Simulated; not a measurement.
CH6ClO2Sn: geometry relaxation (part 1 of 2)

The run: geometry relaxation of CH6ClO2Sn, multiplicity 2. Method and program: UHF/def2-SVP.

The input holds or restrains some coordinates. It belongs to a series of runs on one base structure; here: pulled along the bonds that form and break, towards end B. Figures and captions count atoms from 1; the log counts them from 0 in places.

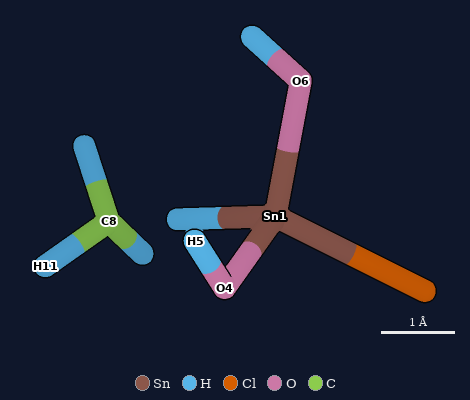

The structure as given in the input (stick view, seen at a tilt; atoms are numbered from 1 in the order of the input). Sticks mark near contacts.

### Input file
```yaml
crystal:
  periodic: [false, false, false]
  atoms:
    - { symbol: Sn, position_ang: [0.0, 0.0, 0.0] }
    - { symbol: H, position_ang: [0.0, 0.0, 1.99] }
    - { symbol: Cl, position_ang: [2.2726, 0.0, -0.8025] }
    - { symbol: O, position_ang: [-0.9232, 1.5994, -0.6527] }
    - { symbol: H, position_ang: [-1.881, 1.3686, -0.8751] }
    - { symbol: O, position_ang: [-0.9232, -1.5994, -0.6527] }
    - { symbol: H, position_ang: [-1.3778, -2.065, 0.1197] }
    - { symbol: C, position_ang: [0.0, 0.0, 3.4] }
    - { symbol: H, position_ang: [-0.5653, -0.8805, 3.7705] }
    - { symbol: H, position_ang: [1.0452, -0.0494, 3.7705] }
    - { symbol: H, position_ang: [-0.4798, 0.9298, 3.7705] }
magnetization:
  spin_polarized: true
  initial_magnetization: 1
basis:
  gaussian: { orbitals: def2-SVP }
hamiltonian:
  xc: hf
relax:
  f_tol: 0.15
  max_steps: 25
  restrain:
    - { distance: [1, 7], at: 1.11, k: 30.0 }
    - { distance: [0, 1], at: 2.94, k: 30.0 }
output:
  orbitals: {}
```

Hardware: 4 threads of Intel Xeon (Granite Rapids), 32 GiB of memory available, shared host.

Launch command:
```bash
dft run input.yaml --threads 4 --pin off --max-ram 5120MiB --backend cpu --events-out ev --progress --plain --runs-dir out
```

### What the program printed
```
The last accepted step is kept in [file] (removed where the run ends without a failure and the disk answers)
Engine: dft, x86_64-unknown-linux-gnu
Functional definition: HF
  exchange = exact_x
  correlation = 0
1316 factors; integrals over basis functions are off by at most 3.4e-4 eV
mean field evaluation 1: about -23494.3371 eV, gradient 3.6e1 eV
mean field evaluation 2: about -23494.4602 eV, gradient 3.6e1 eV
mean field evaluation 4: about -23500.1246 eV, gradient 3.0e0 eV
mean field evaluation 8: about -23500.2755 eV, gradient 4.1e-1 eV
mean field -23500.28113390 eV, -863.6194026082 hartree, gradient 3.4e-5 eV, S^2 0.798479; 0 other end points of the search recorded, 0 dependent functions left out
the calculation of the forces begins
reference -23500.28113390 eV, -863.6194026082 hartree; 34, 33 occupied and 82, 83 virtual orbitals, 1316 factors
relax step   1: F+E_penalty+E_count = -23500.28113390 eV  Δ(F+E_penalty+E_count) = +0.000e0 eV  max|allowed force component| = 3.255e0 eV/Å  E_restraint = 14.88750000 eV  max|allowed force component, restraints' pulls added| = 4.076e1 eV/Å  Δτ_max = 0.0000 Å  (50 SCF iters, accepted)
  distance H 1 - C 7 = 1.4100 Å
  distance Sn 0 - H 1 = 1.9900 Å
these checks for a lower state are left out or cut short: starts, cluster_reference, orbital_swaps, neighbouring_geometries, increment
1316 factors; integrals over basis functions are off by at most 4.7e-4 eV
mean field evaluation 16: about -23500.3036 eV, gradient 1.1e1 eV
mean field -23501.17585974 eV, -863.6522831763 hartree, gradient 1.7e-5 eV, S^2 0.766162; 0 other end points of the search recorded, 0 dependent functions left out
[... from here on the field's lines of each further geometry are left out, up to the last ...]
relax step   2: F+E_penalty+E_count = -23501.17585974 eV  Δ(F+E_penalty+E_count) = -8.947e-1 eV  max|allowed force component| = 3.478e0 eV/Å  E_restraint = 5.54231089 eV  max|allowed force component, restraints' pulls added| = 2.445e1 eV/Å  Δτ_max = 0.1949 Å  (52 SCF iters, accepted)
relax step   3: F+E_penalty+E_count = -23501.32783874 eV  Δ(F+E_penalty+E_count) = -1.520e-1 eV  max|allowed force component| = 3.136e0 eV/Å  E_restraint = 1.17064362 eV  max|allowed force component, restraints' pulls added| = 5.766e0 eV/Å  Δτ_max = 0.1949 Å  (47 SCF iters, accepted)
relax step   4: F+E_penalty+E_count = -23501.67645689 eV  Δ(F+E_penalty+E_count) = -3.486e-1 eV  max|allowed force component| = 1.376e0 eV/Å  E_restraint = 0.06186653 eV  max|allowed force component, restraints' pulls added| = 8.368e-1 eV/Å  Δτ_max = 0.1904 Å  (48 SCF iters, accepted)
relax step   5: F+E_penalty+E_count = -23501.93726077 eV  Δ(F+E_penalty+E_count) = -2.608e-1 eV  max|allowed force component| = 3.843e-1 eV/Å  E_restraint = 0.01213768 eV  max|allowed force component, restraints' pulls added| = 5.269e-1 eV/Å  Δτ_max = 0.1942 Å  (48 SCF iters, accepted)
relax step   6: F+E_penalty+E_count = -23502.02216366 eV  Δ(F+E_penalty+E_count) = -8.490e-2 eV  max|allowed force component| = 8.492e-1 eV/Å  E_restraint = 0.00197348 eV  max|allowed force component, restraints' pulls added| = 8.492e-1 eV/Å  Δτ_max = 0.1938 Å  (48 SCF iters, accepted)
relax step   7: F+E_penalty+E_count = -23502.04458500 eV  Δ(F+E_penalty+E_count) = -2.242e-2 eV  max|allowed force component| = 8.499e-1 eV/Å  E_restraint = 0.00252869 eV  max|allowed force component, restraints' pulls added| = 4.743e-1 eV/Å  Δτ_max = 0.2000 Å  (47 SCF iters, accepted)
relax step   8: F+E_penalty+E_count = -23502.08300136 eV  Δ(F+E_penalty+E_count) = -3.842e-2 eV  max|allowed force component| = 4.742e-1 eV/Å  E_restraint = 0.00228955 eV  max|allowed force component, restraints' pulls added| = 2.625e-1 eV/Å  Δτ_max = 0.2000 Å  (48 SCF iters, accepted)
relax step   9: F+E_penalty+E_count = -23502.08963901 eV  Δ(F+E_penalty+E_count) = -6.638e-3 eV  max|allowed force component| = 4.778e-1 eV/Å  E_restraint = 0.00274122 eV  max|allowed force component, restraints' pulls added| = 3.240e-1 eV/Å  Δτ_max = 0.0801 Å  (47 SCF iters, accepted)
relax step  10: F+E_penalty+E_count = -23502.10187379 eV  Δ(F+E_penalty+E_count) = -1.223e-2 eV  max|allowed force component| = 5.460e-1 eV/Å  E_restraint = 0.00250397 eV  max|allowed force component, restraints' pulls added| = 1.070e-1 eV/Å  Δτ_max = 0.1113 Å  (47 SCF iters, accepted)
relax step  11: F+E_penalty+E_count = -23502.05668832 eV  Δ(F+E_penalty+E_count) = +4.519e-2 eV  max|allowed force component| = 2.197e0 eV/Å  E_restraint = 0.00162769 eV  max|allowed force component, restraints' pulls added| = 2.197e0 eV/Å  Δτ_max = 0.1947 Å  (45 SCF iters, rejected (line search))
relax step  12: F+E_penalty+E_count = -23502.10664857 eV  Δ(F+E_penalty+E_count) = -4.775e-3 eV  max|allowed force component| = 5.631e-1 eV/Å  E_restraint = 0.00203822 eV  max|allowed force component, restraints' pulls added| = 2.137e-1 eV/Å  Δτ_max = 0.0693 Å  (47 SCF iters, accepted)
relax step  13: F+E_penalty+E_count = -23502.11401982 eV  Δ(F+E_penalty+E_count) = -7.371e-3 eV  max|allowed force component| = 5.148e-1 eV/Å  E_restraint = 0.00235380 eV  max|allowed force component, restraints' pulls added| = 5.541e-2 eV/Å  Δτ_max = 0.1000 Å  (47 SCF iters, accepted)
relax step  14: F+E_penalty+E_count = -23502.08403178 eV  Δ(F+E_penalty+E_count) = +2.999e-2 eV  max|allowed force component| = 1.619e0 eV/Å  E_restraint = 0.00249826 eV  max|allowed force component, restraints' pulls added| = 1.619e0 eV/Å  Δτ_max = 0.1482 Å  (48 SCF iters, rejected (line search))
the calculation of the forces begins
reference -23502.11359394 eV, -863.6867442725 hartree; 34, 33 occupied and 82, 83 virtual orbitals, 1316 factors
relax step  15: F+E_penalty+E_count = -23502.11359394 eV  Δ(F+E_penalty+E_count) = +4.259e-4 eV  max|allowed force component| = 5.140e-1 eV/Å  E_restraint = 0.00238391 eV  max|allowed force component, restraints' pulls added| = 1.471e-1 eV/Å  Δτ_max = 0.0671 Å  (48 SCF iters, accepted)
  distance H 1 - C 7 = 1.0997 Å
  distance Sn 0 - H 1 = 2.9473 Å
1316 factors; integrals over basis functions are off by at most 5.3e-4 eV
mean field evaluation 160: about -23502.1136 eV, gradient 1.3e-3 eV
```

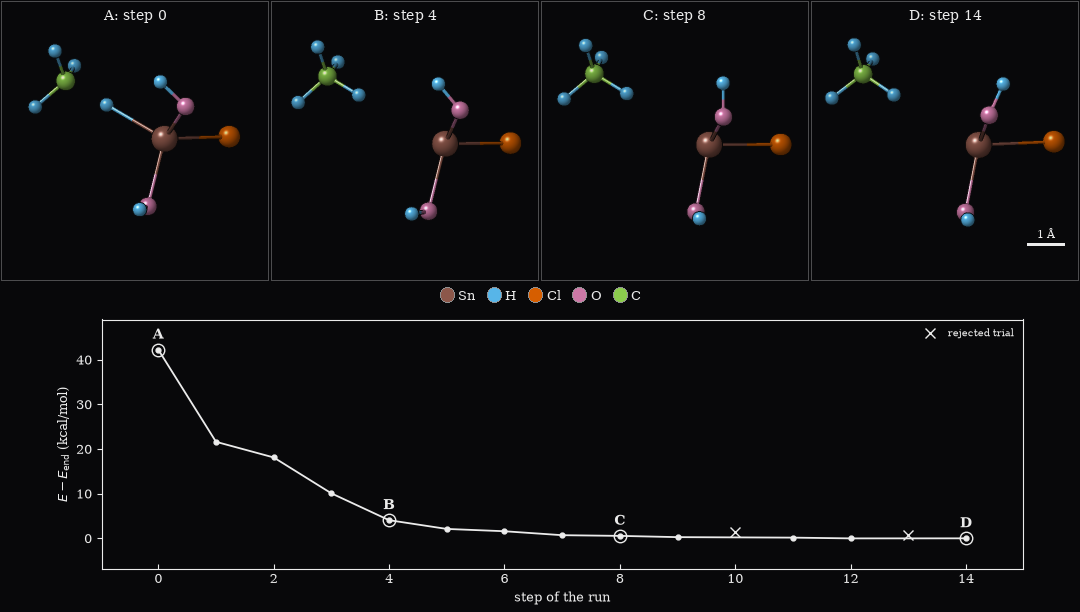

Frames of the restrained relaxation (ball-and-stick view, seen at a tilt) above the curves, on which the letters mark them (the first geometry is step 0 here and step 1 in the log).

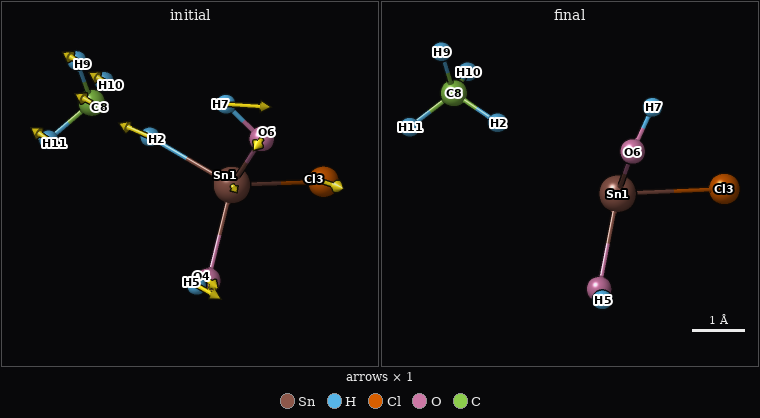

Before (left) and after (right) the restrained relaxation, at one scale (ball-and-stick view, seen at a tilt). The yellow arrows give the displacements, at true length. The energy falls by 42.3 kcal/mol in 14 geometry steps. The largest force component goes from 3.3 to 0.51 eV/Å. The line search rejected the trial steps at points 10, 13 (counted from 0) and went back. The largest move after the best rigid fit is that of H7, 0.91 Å. Largest moves by element: H 0.91 Å, Cl 0.71 Å, C 0.44 Å, O 0.36 Å, Sn 0.22 Å. Distances before and after: Sn1–H2 1.990 → 2.947 Å, H2–C8 1.410 → 1.100 Å, O4–H5 1.010 → 0.949 Å, Sn1–Cl3 2.410 → 2.370 Å. New bonds form: H2–C8 (1.41 → 1.10 Å). Bonds break: Sn1–H2 (1.99 → 2.95 Å). Among the angles that change: Sn1–O6–H7 109.5° → 119.6°, O4–Sn1–O6 109.5° → 101.8°, Sn1–O4–H5 109.5° → 115.9°. (Atoms are counted from 1 in the order of the input.)

```
mean field -23502.11359394 eV, -863.6867442725 hartree, gradient 1.8e-5 eV, S^2 0.761242; 1 other end points of the search recorded, 0 dependent functions left out
the calculation of the forces begins
reference -23502.11359394 eV, -863.6867442725 hartree; 34, 33 occupied and 82, 83 virtual orbitals, 1316 factors
Total energy: -23502.11359394 eV, -863.6867442725 hartree
Atom 0 at    -0.046742     0.077501    -0.201755 Å, force     0.001153    -0.030910    -0.366427 eV/Å
Atom 1 at     0.013537     0.093685     2.744895 Å, force     0.008616    -0.016016     0.514025 eV/Å
Atom 2 at     1.974993    -0.234656    -1.398081 Å, force     0.008329     0.013321     0.043442 eV/Å
Atom 3 at    -0.986130     1.610453    -0.963980 Å, force    -0.047118     0.000274     0.017872 eV/Å
Atom 4 at    -1.773060     1.411469    -1.454810 Å, force     0.050154     0.002126     0.027124 eV/Å
Atom 5 at    -1.225489    -1.406664    -0.704144 Å, force    -0.015047     0.018761     0.084405 eV/Å
Atom 6 at    -0.914022    -2.296415    -0.630313 Å, force     0.003417    -0.006911    -0.024254 eV/Å
Atom 7 at     0.027389     0.027708     3.842557 Å, force    -0.008255     0.020854    -0.296763 eV/Å
Atom 8 at    -0.524406    -0.856945     4.158573 Å, force    -0.001970     0.000149    -0.000024 eV/Å
Atom 9 at     1.059480    -0.041876     4.184176 Å, force     0.001177     0.000080     0.000813 eV/Å
Atom 10 at    -0.438051     0.919240     4.261082 Å, force    -0.000456    -0.001727    -0.000213 eV/Å
Dipole moment:    -0.177124    -0.310834     0.543673 e Å
```

### Trajectory as extended XYZ (Å, eV, eV/Å), 15 frames, from step=1 to step=15
```
11
Properties=species:S:1:pos:R:3:forces:R:3 step=1 energy=-23500.28113
Sn    0.0000    0.0000    0.0000    1.1780   0.2345  -0.3455
H     0.0000    0.0000    1.9900    0.0556  -0.0058   3.2555
Cl    2.2726    0.0000   -0.8025   -0.7049   0.0183   0.0473
O    -0.9232    1.5994   -0.6527   -3.0408  -0.9196  -0.8543
H    -1.8810    1.3686   -0.8751    2.8282   0.9334   0.4978
O    -0.9232   -1.5994   -0.6527   -1.6172  -1.4460   2.2913
H    -1.3778   -2.0650    0.1197    1.3357   1.1859  -2.5218
C     0.0000    0.0000    3.4000   -0.0247   0.0162  -0.5154
H    -0.5653   -0.8805    3.7705    0.3076   0.4725  -0.5926
H     1.0452   -0.0494    3.7705   -0.5809   0.0230  -0.6419
H    -0.4798    0.9298    3.7705    0.2636  -0.5124  -0.6205
11
Properties=species:S:1:pos:R:3:forces:R:3 step=2 energy=-23501.17586
Sn    0.0126    0.0010   -0.1554    1.1053   0.0000   1.1590
H     0.0006    0.0000    2.1849    0.0272   0.0113   3.4776
Cl    2.2706    0.0002   -0.8049    0.1515   0.0149  -0.5106
O    -0.9398    1.6005   -0.6616   -2.2604  -0.0738  -1.1038
H    -1.8699    1.3737   -0.8740    1.5531   0.7636   0.2296
O    -0.9350   -1.6122   -0.6491   -1.4066  -1.4622   0.8509
H    -1.3714   -2.0595    0.1089    0.8659   0.7590  -1.5658
C    -0.0002    0.0001    3.3942   -0.0212  -0.0002  -1.5843
H    -0.5631   -0.8772    3.7653    0.2756   0.4250  -0.2928
H     1.0411   -0.0492    3.7648   -0.5250   0.0207  -0.3383
H    -0.4780    0.9263    3.7651    0.2346  -0.4582  -0.3215
11
Properties=species:S:1:pos:R:3:forces:R:3 step=3 energy=-23501.32784
Sn    0.0307   -0.0019   -0.2944    0.4954  -0.1459   2.2024
H    -0.0032    0.0002    2.3797    0.0316   0.0106  -2.5161
Cl    2.2878    0.0003   -0.8263    0.6556   0.0073  -0.8378
O    -0.9622    1.6068   -0.6855   -0.7182   0.2524  -0.9467
H    -1.8667    1.3857   -0.8754   -0.0075   0.4301  -0.0911
O    -0.9542   -1.6332   -0.6574   -0.7022  -0.7579  -0.4982
H    -1.3638   -2.0539    0.0960    0.2854   0.2155  -0.4107
C    -0.0007   -0.0001    3.4033   -0.0165   0.0005   3.1358
H    -0.5590   -0.8708    3.7669    0.1198   0.1864   0.0125
H     1.0332   -0.0489    3.7652   -0.2465   0.0080  -0.0398
H    -0.4744    0.9193    3.7660    0.1030  -0.2069  -0.0102
11
Properties=species:S:1:pos:R:3:forces:R:3 step=4 energy=-23501.67646
Sn    0.0531   -0.0161   -0.3861    0.1205   0.1967   1.3760
H    -0.0099    0.0021    2.4948    0.0243   0.0017  -0.1169
Cl    2.3318   -0.0049   -1.0115   -0.1001  -0.0081  -0.5359
O    -0.9666    1.5921   -0.8710   -0.6815  -0.4087  -0.4895
H    -1.9122    1.4263   -0.9078    0.6970   0.2793  -0.0926
O    -0.9904   -1.6390   -0.7670   -0.1819  -0.1078  -0.2837
H    -1.3391   -2.0606    0.0119    0.1520   0.0497  -0.2827
C    -0.0020    0.0010    3.5781   -0.0136  -0.0152  -0.5011
H    -0.5587   -0.8705    3.9040   -0.0562  -0.0788   0.3210
H     1.0346   -0.0485    3.8915    0.0927  -0.0038   0.2871
H    -0.4731    0.9217    3.9012   -0.0533   0.0950   0.3182
```

The run behind this (11 atoms in its input) needed 17 s of wall time on 4 threads of Intel Xeon 6975P-C (Granite Rapids). The machine was shared, so the time is rough. The program was a development build.
